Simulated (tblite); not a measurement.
## Run report: C2H4SSi (charge +1), energy and gradient calculation

The run: energy and gradient calculation of C2H4SSi, charge +1, multiplicity 2. Method and program: GFN1-xTB, U-SCC (tblite 0.8.0).

The geometry is that of the parent species in another charge or spin state. The geometry comes from this level: GFN2-xTB.

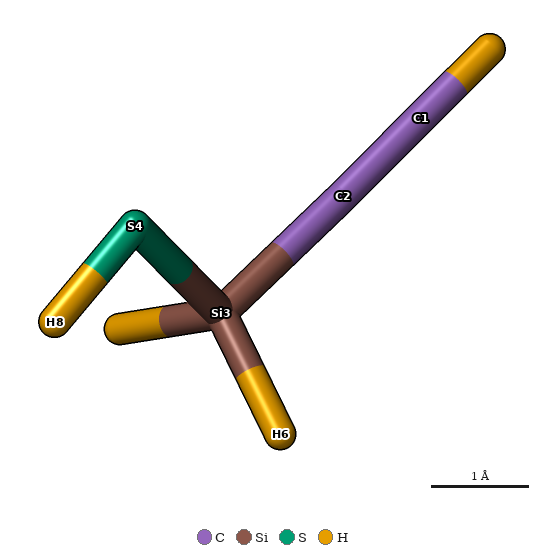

The structure as given in the input (stick view, seen at a tilt; atoms are numbered from 1 in the order of the input).

## Input file (script.py)
```python
import json
import numpy as np
from tblite.interface import Calculator

symbols = ["C", "C", "Si", "S", "H", "H", "H", "H"]
numbers = np.array([6, 6, 14, 16, 1, 1, 1, 1])
positions = np.array([
    [0.163160, 1.776580, -1.567620],
    [0.223290, 0.971940, -0.676920],
    [0.288880, -0.292760, 0.658860],
    [-1.241690, -1.725270, 0.132490],
    [0.111140, 2.483490, -2.344960],
    [-0.061880, 0.284260, 1.952520],
    [1.571960, -0.988220, 0.661540],
    [-1.054860, -2.510030, 1.184080],
]) / 0.5291772  # angstrom to bohr

tb = Calculator("GFN1-xTB", numbers, positions, charge=1, uhf=1)
tb.set("verbosity", 0)
tb.set("accuracy", 0.1)
tb.add("spin-polarization", 1.0)
result = tb.singlepoint()

print(f"Total energy: {result.get('energy') * 27.211386:.8f} eV")
eps = np.atleast_2d(result.get("orbital-energies")) * 27.211386
occ = np.atleast_2d(result.get("orbital-occupations"))
filled = occ.sum(axis=0) if eps.shape[0] == 1 else occ[0]
homo = np.nonzero(filled > 0.5)[0].max()
print("  MO   occupation   energy/eV")
for i in range(max(0, homo - 4), min(eps.shape[1], homo + 5)):
    print(f"{i + 1:4d} {filled[i]:10.4f} {eps[0, i]:12.4f}")
mu = result.get("dipole") * 2.541746
print(f"|mu|: {np.linalg.norm(mu):.4f} D, components " + " ".join(f"{c:.4f}" for c in mu))
q = result.get("charges")
g = result.get("gradient")
print("atom     charge      dE/dx        dE/dy        dE/dz   (Eh/bohr)")
for i, s in enumerate(symbols):
    print(f"{s:<2}{i + 1:<3} {q[i]:9.4f} {g[i, 0]:12.7f} {g[i, 1]:12.7f} {g[i, 2]:12.7f}")
print(f"gradient norm {np.linalg.norm(g):.6f} Eh/bohr")
out = {k: np.asarray(result.get(k)).tolist() for k in ("energy", "gradient", "charges", "dipole", "orbital-energies", "orbital-occupations")}
out.update(symbols=symbols, positions=(positions * 0.529177210903).tolist())
json.dump(out, open("results.json", "w"))
```

Run on 1 thread of Intel Xeon @ 2.70GHz, 189 GiB of memory available, shared host.

Run as:
```bash
python script.py
```

## What the program printed
```
Total energy: -309.69436866 eV
  MO   occupation   energy/eV
   7     1.0000     -18.5077
   8     1.0000     -18.3109
   9     1.0000     -18.0939
  10     1.0000     -17.9473
  11     1.0000     -17.9111
  12     0.0000     -12.3076
  13     0.0000     -12.2646
  14     0.0000     -10.6719
  15     0.0000     -10.5590
|mu|: 3.0015 D, components 0.4743 -1.7827 2.3677
atom     charge      dE/dx        dE/dy        dE/dz   (Eh/bohr)
C 1      0.1077    0.0010829   -0.0225955    0.0241470
C 2     -0.0593   -0.0046034    0.0307691   -0.0365953
Si3      0.4477    0.0141543    0.0017978    0.0159078
S 4      0.0067   -0.0125642   -0.0068020   -0.0092422
H 5      0.1213    0.0004513   -0.0062610    0.0068152
H 6      0.0679   -0.0005599    0.0002334   -0.0012163
H 7      0.0690   -0.0007485    0.0004809   -0.0010450
H 8      0.2390    0.0027875    0.0023774    0.0012288
gradient norm 0.065212 Eh/bohr
```

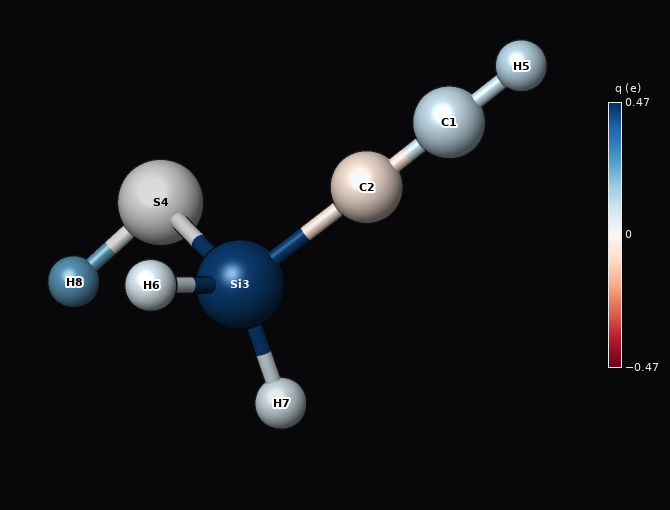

Mulliken charges, as the colour of each atom (ball-and-stick view, seen at a tilt; atoms are numbered from 1 in the order of the input). By element: C −0.06 to +0.11, Si +0.45, S +0.01 and H +0.07 to +0.24 e.

## Summary

- outcome: converged
- total energy: −11.381058 hartree
- basis functions: 34
- largest force: 2.470 eV/Å
- peak memory: 0.067 GiB

The tblite run behind this (8 atoms in its input) took 0.27 s of wall time on one thread of Intel Xeon at 2.7 GHz. The machine was shared, so the time is rough.
